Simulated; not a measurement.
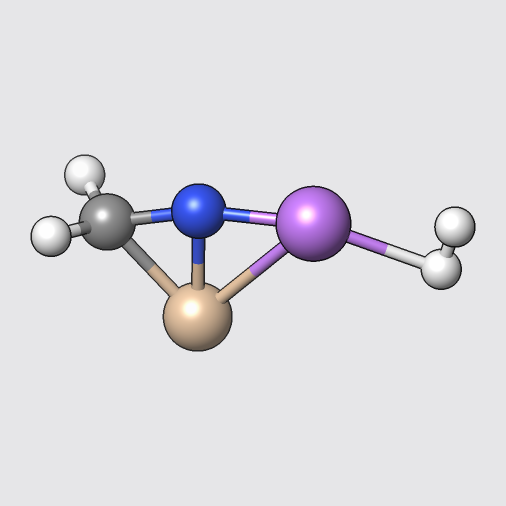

Rendered structure (ball-and-stick style). Every bond is drawn as one stick, whatever its order. Colours: lithium purple, silicon light orange, carbon grey, nitrogen blue, hydrogen white.

The geometry was computed by an optimisation with PBE-D4/def2-SVP. No frequency run is at hand to confirm it as a minimum.

> Which formula does it have?

CH₄LiNSi, 8 atoms: 1 carbon, 4 hydrogen, 1 lithium, 1 nitrogen and 1 silicon.

> How many bonds of each kind are drawn?

2 C–H, 1 Li–Si, 1 C–Si, 1 Li–N, 1 Li–H, 1 C–N, 1 H–H, 1 N–Si. Sticks follow a distance rule.

Time and hardware: the calculation behind this (8 atoms in its input) took 33 s (wall time) on 2 threads of Intel Xeon Platinum 8488C. The host was shared, so the time is rough. The program was a development build.
